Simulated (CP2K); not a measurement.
**NEXAFS of 2-aminothiazole from linear-response TDDFT**

Where do the core excitations of 2-aminothiazole lie (S L₂,₃ edge), and which settings decide that?

Calculated with CP2K 2026.2; linear-response TDDFT with core-valence separation, all-electron GAPW.

### 1. Starting point

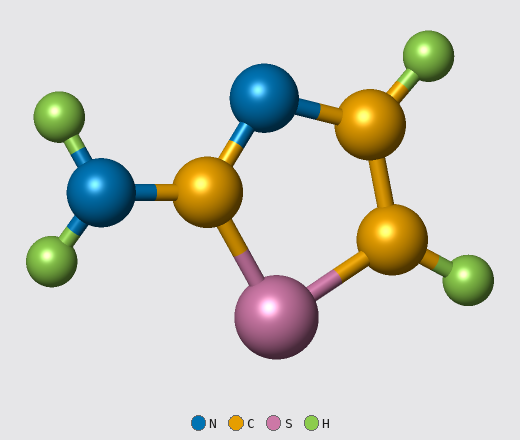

The starting structure, seen tilted (nitrogen blue, carbon orange, sulfur pink, hydrogen green).

Bond lengths: N1–C2 1.344 Å, C2–N3 1.310 Å, N3–C4 1.381 Å, C4–C5 1.377 Å, C2–S6 1.718 Å, C5–S6 1.713 Å, N1–H7 1.012 Å, N1–H8 1.014 Å, C4–H9 1.083 Å, C5–H10 1.080 Å. Angles: N1–C2–N3 123.1°, N1–C2–S6 121.4°, N3–C2–S6 115.5°, C2–N1–H7 117.0°, C2–N1–H8 114.5°, H7–N1–H8 113.7°, C2–N3–C4 109.8°, N3–C4–C5 115.5°, N3–C4–H9 119.2°, C5–C4–H9 125.2°, C4–C5–S6 109.4°, C4–C5–H10 128.7°, S6–C5–H10 121.8°, C2–S6–C5 89.7°.

### 2. Geometry

The start structure is a rough guess, built from the bonding pattern.

File run.inp:

```
&GLOBAL
  PROJECT mol
  RUN_TYPE GEO_OPT
  PRINT_LEVEL LOW
  PREFERRED_DIAG_LIBRARY SCALAPACK
&END GLOBAL
&MOTION
  &GEO_OPT
    OPTIMIZER BFGS
    MAX_ITER 60
    MAX_FORCE 6.0E-4
    MAX_DR 6.0E-3
    RMS_DR 3.0E-3
  &END GEO_OPT
&END MOTION
&FORCE_EVAL
  &DFT
    BASIS_SET_FILE_NAME BASIS_MOLOPT_UZH
    POTENTIAL_FILE_NAME POTENTIAL_UZH
    CHARGE 0
    &MGRID
      CUTOFF 320
      REL_CUTOFF 40
    &END MGRID
    &SCF
      EPS_SCF 1.0E-6
      MAX_SCF 60
    &END SCF
    &XC
      &XC_FUNCTIONAL PBE
      &END XC_FUNCTIONAL
    &END XC
  &END DFT
  &SUBSYS
    &CELL
      ABC 13 13 13
      PERIODIC XYZ
    &END CELL
    &TOPOLOGY
      &CENTER_COORDINATES
      &END CENTER_COORDINATES
    &END TOPOLOGY
    &COORD
      N     2.035300    0.026600   -0.363900
      C     0.705400   -0.015000   -0.177800
      N    -0.020000    1.054000    0.039000
      C    -1.345200    0.697800    0.194400
      C    -1.612100   -0.650500    0.106200
      S    -0.154300   -1.502900   -0.183000
      H     2.558700   -0.807400   -0.129300
      H     2.476300    0.885200   -0.053300
      H    -2.082800    1.470500    0.373100
      H    -2.561200   -1.158300    0.194700
    &END COORD
    &KIND N
      BASIS_SET TZV2P-MOLOPT-PBE-GTH-q5
      POTENTIAL GTH-PBE-q5
    &END KIND
    &KIND C
      BASIS_SET TZV2P-MOLOPT-PBE-GTH-q4
      POTENTIAL GTH-PBE-q4
    &END KIND
    &KIND S
      BASIS_SET TZV2P-MOLOPT-PBE-GTH-q6
      POTENTIAL GTH-PBE-q6
    &END KIND
    &KIND H
      BASIS_SET TZV2P-MOLOPT-PBE-GTH-q1
      POTENTIAL GTH-PBE-q1
    &END KIND
  &END SUBSYS
&END FORCE_EVAL
```

Run with:

```bash
$ OMP_NUM_THREADS=2 cp2k.psmp -i run.inp -o run.out
```

Numbers of over 12 decimals in the logs are rounded to 6 here.

The program printed:

```text
 [... set-up and first SCF ...]
    15 DIIS/Diag.  0.13E-05    1.5     0.00000093       -49.5294110365 -2.59E-12
  *** SCF run converged in    15 steps ***
  Electronic density on regular grids:        -32.0000000000        0.0000000000
  Core density on regular grids:               31.9999999976       -0.0000000024
  Total charge density on r-space grids:       -0.0000000023
  Total charge density g-space grids:          -0.0000000023
  Overlap energy of the core charge distribution:               1.62736e-06
[...]
Total charge density on r-space grids:       -0.0000000020
  Total charge density g-space grids:          -0.0000000020
  Overlap energy of the core charge distribution:               1.51962e-06
  Self energy of the core charge distribution:               -119.488321
  Core Hamiltonian energy:                                     34.503384
  Hartree energy:                                              49.403664
  Exchange-correlation energy:                                -13.950828
  Total energy:                                               -49.532099
 ENERGY| Total FORCE_EVAL ( QS ) energy [hartree]            -49.532099
```

The job ended after 7.2 min (2 threads of Arm Neoverse V1, shared host; peak memory 1.2 GiB).

The optimisation converged. Bond lengths (Å): N1–C2 1.383, C2–N3 1.312, C2–S6 1.754, N3–C4 1.379, C4–C5 1.368, C5–S6 1.733, N–H 1.015 to 1.017, C–H 1.085 to 1.088.

### 3. S L₂,₃ edge, PBEh(45%), aug-cc-pVDZ

One atom of each bonding pattern is excited: S6 (bonded to 2 C).

File run.inp:

```
&GLOBAL
  PROJECT mol
  RUN_TYPE ENERGY
  PRINT_LEVEL LOW
  PREFERRED_DIAG_LIBRARY SCALAPACK
&END GLOBAL
&FORCE_EVAL
  &DFT
    BASIS_SET_FILE_NAME EMSL_BASIS_SETS
    POTENTIAL_FILE_NAME POTENTIAL
    AUTO_BASIS RI_XAS MEDIUM
    CHARGE 0
    &MGRID
      CUTOFF 300
      REL_CUTOFF 50
      NGRIDS 5
    &END MGRID
    &QS
      METHOD GAPW
    &END QS
    &POISSON
      PERIODIC NONE
      PSOLVER WAVELET
    &END POISSON
    &SCF
      SCF_GUESS ATOMIC
      EPS_SCF 1.0E-07
      MAX_SCF 60
    &END SCF
    &RELATIVISTIC
      METHOD ZORA
      ZORA_TYPE MP
      TRANSFORMATION ATOM
    &END RELATIVISTIC
    &XC
      &XC_FUNCTIONAL
        &HYB_GGA_XC_PBEH
          _BETA 0.45
        &END HYB_GGA_XC_PBEH
      &END XC_FUNCTIONAL
      &HF
        FRACTION 0.45
        &MEMORY
          MAX_MEMORY 4800
        &END MEMORY
      &END HF
    &END XC
    &XAS_TDP
      &DONOR_STATES
        DEFINE_EXCITED BY_INDEX
        ATOM_LIST 6
        STATE_TYPES 2p
        N_SEARCH 10
        LOCALIZE
      &END DONOR_STATES
      TAMM_DANCOFF T
      N_EXCITED 16
      EXCITATIONS RCS_SINGLET
      EXCITATIONS RCS_TRIPLET
      SOC
      GRID S 150 200
      &KERNEL
        RI_REGION 3
        &XC_FUNCTIONAL
          &HYB_GGA_XC_PBEH
            _BETA 0.45
          &END HYB_GGA_XC_PBEH
        &END XC_FUNCTIONAL
        &EXACT_EXCHANGE
          FRACTION 0.45
        &END EXACT_EXCHANGE
      &END KERNEL
    &END XAS_TDP
    &LOCALIZE
    &END LOCALIZE
  &END DFT
  &SUBSYS
    &CELL
      ABC 14 14 14
      PERIODIC NONE
    &END CELL
    &TOPOLOGY
      &CENTER_COORDINATES
      &END CENTER_COORDINATES
    &END TOPOLOGY
    &COORD
      N     2.072904    0.036650   -0.370554
      C     0.711580   -0.022554   -0.133866
      N    -0.027152    1.040542    0.081395
      C    -1.354059    0.682647    0.196702
      C    -1.639215   -0.650679    0.081585
      S    -0.176378   -1.533559   -0.206729
      H     2.619430   -0.776053   -0.104475
      H     2.484319    0.919641   -0.077718
      H    -2.095010    1.458743    0.379032
      H    -2.596418   -1.155380    0.154630
    &END COORD
    &KIND N
      BASIS_SET aug-cc-pVDZ
      POTENTIAL ALL
    &END KIND
    &KIND C
      BASIS_SET aug-cc-pVDZ
      POTENTIAL ALL
    &END KIND
    &KIND S
      BASIS_SET aug-cc-pVDZ
      POTENTIAL ALL
    &END KIND
    &KIND H
      BASIS_SET aug-cc-pVDZ
      POTENTIAL ALL
    &END KIND
  &END SUBSYS
&END FORCE_EVAL
```

The program printed:

```text
[banner, memory and clock lines left out]
 [... set-up lines ...]
 [... banner ...]
 TOTAL NUMBERS AND MAXIMUM NUMBERS
  Total number of            - Atomic kinds:                                   4
                             - Atoms:                                         10
                             - Shell sets:                                    68
                             - Shells:                                        76
                             - Primitive Cartesian functions:                137
                             - Cartesian basis functions:                    190
                             - Spherical basis functions:                    178
  Maximum angular momentum of the orbital basis functions:                     2
 SCF PARAMETERS         Density guess:                                    ATOMIC
                        max_scf:                                              60
                        max_scf_history:                                       0
                        max_diis:                                              4
                        eps_scf:                                        1.00E-07
                        eps_scf_history:                                0.00E+00
                        eps_diis:                                       1.00E-01
                        eps_eigval:                                     1.00E-05
                        level_shift [a.u.]:                             0.000000
                        Mixing method:                           DIRECT_P_MIXING
                        No outer SCF
 Extrapolation method: initial_guess
 Number of electrons:                                                         52
 Number of occupied orbitals:                                                 26
 Number of molecular orbitals:                                                26
 Number of orbital functions:                                                178
 Number of independent orbital functions:                                    178
 SCF WAVEFUNCTION OPTIMIZATION
  Step     Update method      Time    Convergence         Total energy    Change
     1 P_Mix/Diag. 0.40E+00   17.7     1.21568776      -627.5980818842 -6.28E+02
     2 P_Mix/Diag. 0.40E+00    3.8     0.77162974      -626.6600470361  9.38E-01
     3 P_Mix/Diag. 0.40E+00    3.7     0.48990024      -626.2265593229  4.33E-01
     4 P_Mix/Diag. 0.40E+00    3.7     0.30459784      -626.0150797076  2.11E-01
     5 P_Mix/Diag. 0.40E+00    3.7     0.18654837      -625.9062326873  1.09E-01
     6 P_Mix/Diag. 0.40E+00    3.7     0.11288769      -625.8476282233  5.86E-02
     7 P_Mix/Diag. 0.40E+00    3.7     0.06758847      -625.8149673355  3.27E-02
     8 DIIS/Diag.  0.17E-02    3.7     0.03788248      -625.7963102095  1.87E-02
     9 DIIS/Diag.  0.21E-03    3.7     0.00087974      -625.7697698511  2.65E-02
    10 DIIS/Diag.  0.44E-03    3.6     0.00118788      -625.7697684194  1.43E-06
    11 DIIS/Diag.  0.96E-04    3.7     0.00026173      -625.7697702639 -1.84E-06
    12 DIIS/Diag.  0.13E-04    3.6     0.00002272      -625.7697703199 -5.60E-08
    13 DIIS/Diag.  0.50E-05    3.6     0.00000566      -625.7697703205 -5.87E-10
    14 DIIS/Diag.  0.29E-05    3.6     0.00000264      -625.7697703205 -5.45E-11
    15 DIIS/Diag.  0.15E-05    3.6     0.00000104      -625.7697703205 -1.00E-11
    16 DIIS/Diag.  0.28E-06    3.6     0.00000044      -625.7697703205 -4.66E-12
    17 DIIS/Diag.  0.12E-06    3.6     0.00000014      -625.7697703205  3.41E-13
    18 DIIS/Diag.  0.78E-07    3.6     0.00000004      -625.7697703205 -1.14E-13
  *** SCF run converged in    18 steps ***
  Electronic density on regular grids:        -35.7328125246       16.2671874754
  Core density on regular grids:               52.0000000000       -0.0000000000
  Hard and soft densities (Lebedev):         -203.6722726580     -187.4050856139
  Total Rho_soft + Rho1_hard - Rho1_soft      -51.9999995688
  Total charge density (r-space):               0.0000004312
  Total Rho_soft + Rho0_soft (g-space):         0.0000005508
  Overlap energy of the core charge distribution:               5.60239e-06
  Self energy of the core charge distribution:               -360.522781
  Core Hamiltonian energy:                                   -264.923275
  Hartree energy:                                             116.485921
  Exchange-correlation energy:                                -10.152405
  Hartree-Fock Exchange energy:                               -24.835125
  GAPW| Exc from hard and soft atomic rho1:                   -21.930698
  GAPW| local Eh = 1 center integrals:                        -59.891413
  Total energy:                                              -625.769770
  !===========================================================================!
  !                              XAS TDP                                      !
  !    Starting TDDFPT driven X-rays absorption spectroscopy calculations     !
  !===========================================================================!
  # Create and initialize the XAS_TDP environment
 LOCALIZE| The spread relative to a set of orbitals is computed
 LOCALIZE| Orbitals to be localized: Those with index between          1 and       10
 LOCALIZE| Spread defined by the Berry phase operator
 LOCALIZE| Optimal unitary transformation generated by Jacobi algorithm
  XAS_TDP| Reference calculation: Restricted Closed-Shell Kohn-Sham
  XAS_TDP| Tamm-Dancoff Approximation (TDA): On
  XAS_TDP| Transition Dipole Representation: VELOCITY
  XAS_TDP| EPS_PGF_XAS: 1.0E-05 (= EPS_PGF_ORB)
  XAS_TDP| EPS_FILTER: 1.0E-10
  XAS_TDP| Radial Grid(s) Info: Kind,  na,  nr
                                   S, 150, 200
  XAS_TDP| RI Region's Radius:  3.00 Ang
  XAS_TDP| XC Kernel Functional(s) used for the kernel:
 [... set-up lines ...]
  XAS_TDP| Exact Exchange Kernel: Yes
  EXACT_EXCHANGE| Scale: 0.450
  EXACT_EXCHANGE| Potential : Coulomb
  EXACT_EXCHANGE| EPS_SCREENING: 1.0E-08
  XAS_TDP| Overlap matrix occupation:  1.00
  # Localizing core orbitals for better identification
    Spread Functional     sum_in -w_i ln(|z_in|^2)    sum_in w_i(1-|z_in|^2)
                          sum_in w_i(1-|z_in|^2)/n
    Initial Spread (Berry) :                 1.5085196012        1.5052494412
                                             0.1505249441
    Localization by iterative Jacobi rotation
    Localization  for spin   1 converged in   4202 iterations
    Spread Functional     sum_in -w_i ln(|z_in|^2)    sum_in w_i(1-|z_in|^2)
                          sum_in w_i(1-|z_in|^2)/n
    Total Spread (Berry) :                   1.2449932718        1.2431311988
                                             0.1243131199
  # Diagonalize localized MOs wrt the KS matrix in the subspace of each excited
    atom for better donor state identification.
  # Assign the relevant subset of the   10  lowest energy MOs to excited atoms
                    Associated    Associated        Distance to   MO spread (Ang^2)
  Spin  MO index    atom index     atom kind    MO center (Ang)   -w_i ln(|z_ij|^2)
     1         1             6             S          3.089E-06           3.562E-03
     1         7             6             S          2.001E-03           7.639E-02
     1         8             6             S          1.888E-04           6.826E-02
     1         9             6             S          1.853E-03           6.820E-02
     1        10             6             S          4.807E-05           6.808E-02
  # Integrating the xc kernel on the atomic grids ...
      Excited atom, natoms in RI_REGION:
                 6                    8
  # Computing the RI 3-center Coulomb integrals ...
  # Computing the RI 3-center Exchange integrals for batch    1(/   1) of 1 atoms of kind: S
  # Start of calculations for donor state of type 2p for atom   6 of kind S
    The following localized MO(s) have been associated with the donor state(s)
    based on the overlap with the components of a minimal STO basis:
                                             Spin   MO index     overlap(sum)
                                                1          8          1.42143
                                                1          9          1.34536
                                                1         10          1.22259
    The next best overlap for spin 1 is 0.01060 for MO with index    7
    Mulliken population analysis retricted to the associated MO(s) yields:
                                                  Spin  MO index     charge
                                                     1         8      1.001
                                                     1         9      1.002
                                                     1        10      1.000
    Calculations done:
    First singlet XAS excitation energy (eV):                164.532082
    First triplet XAS excitation energy (eV):                164.308500
    First SOC XAS excitation energy (eV):                    163.962550
  !===========================================================================!
  !     End of TDDFPT driven X-rays absorption spectroscopy calculations      !
  !===========================================================================!
 ENERGY| Total FORCE_EVAL ( QS ) energy [hartree]           -625.769770
```

Wall time 90 s (2 threads); peak memory 2.1 GiB.

178 basis functions. The leading line of an atom is its first one with 35 % of the strongest within 2.5 eV of its lowest line over the strength cut. The first lines with a strength over 0.0003, states within 0.01 eV together:

| atom | energy (eV) | states | strength, one atom |
| --- | --- | --- | --- |
| S6 (bonded to 2 C) | 164.12 | 1 | 0.0020 |
|  | 164.34 | 1 | 0.0011 |
|  | 164.88 | 2 | 0.0005 |
|  | 164.97 | 1 | 0.0006 |
|  | 165.22 | 1 | 0.0015 |
|  | 165.50 | 1 | 0.0030 |
|  | 165.97 | 2 | 0.0003 |

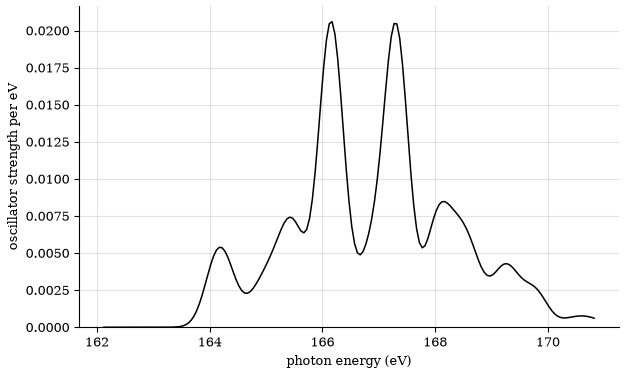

The S L₂,₃ spectrum of all atoms, Gaussian full width 0.5 eV.

### 4. GW2X correction, S L₂,₃ edge

Changed: GW2X switched on. The orbitals of the earlier run with this functional and basis are copied in, so most of the SCF is skipped.

Edit run.inp of step 3 so:

```diff
@@ -25,3 +25,3 @@
     &SCF
-      SCF_GUESS ATOMIC
+      SCF_GUESS RESTART
       EPS_SCF 1.0E-07
@@ -72,2 +72,4 @@
       &END KERNEL
+      &GW2X
+      &END GW2X
     &END XAS_TDP
```

The program printed:

```text
 [... SCF ...]
 Total energy:                                              -625.769770
 [...]
  # Start of calculations for donor state of type 2p for atom   6 of kind S
    The following localized MO(s) have been associated with the donor state(s)
    based on the overlap with the components of a minimal STO basis:
                                             Spin   MO index     overlap(sum)
                                                1          8          1.42143
                                                1          9          1.34536
                                                1         10          1.22259
    The next best overlap for spin 1 is 0.01060 for MO with index    7
    Mulliken population analysis retricted to the associated MO(s) yields:
                                                  Spin  MO index     charge
                                                     1         8      1.001
                                                     1         9      1.002
                                                     1        10      1.000
    - GW2X correction for donor MO with spin  1 and MO index    8:
                             iteration                convergence (eV)
                                     1                        9.144498
                                     2                        1.049880
                                     3                        0.006330
      Final GW2X shift for this donor MO (eV):   3.020612
    - GW2X correction for donor MO with spin  1 and MO index    9:
                             iteration                convergence (eV)
                                     1                        9.164534
[...]
Final GW2X shift for this donor MO (eV):   3.060439
    - GW2X correction for donor MO with spin  1 and MO index   10:
                             iteration                convergence (eV)
[...]
2                        1.072124
                                     3                        0.006634
      Final GW2X shift for this donor MO (eV):   3.066368
    Calculations done:
    First singlet XAS excitation energy (eV):                167.598432
    First triplet XAS excitation energy (eV):                167.329850
    First SOC XAS excitation energy (eV):                    166.996238
    Ionization potentials for XPS (GW2X + SOC):              172.453205
                                                             171.384332
                                                             171.291769
  !===========================================================================!
  !     End of TDDFPT driven X-rays absorption spectroscopy calculations      !
  !===========================================================================!
 ENERGY| Total FORCE_EVAL ( QS ) energy [hartree]           -624.040709
```

Wall time 31 s (2 threads); peak memory 2.2 GiB.

The closing ENERGY line (-624.041 Ha) differs from the SCF total energy (-625.770 Ha); it is printed after the GW2X step and isn't used here.

The lowest line over the strength cut lies at 167.17 eV, against 164.12 eV (PBEh(45%), aug-cc-pVDZ).

Core ionisation energies at this level: S6 171.29/171.38/172.45 eV; the 2p½ level lies 1.12 eV above the 2p3/2 pair.

(Continued in part 2 of 2.)

[Banner, clock and machine lines of the logs are left out without a mark of their own.]

[Logs are printed without paths, hosts, clocks, repeated set-up lines and the standing remarks that a program may print on its own settings, such as how far it seeks lower states.]

[Hosts, paths, dates, database ids (printed as entryN), source tags and the programs' standing remarks are cut or masked in the printed files.]
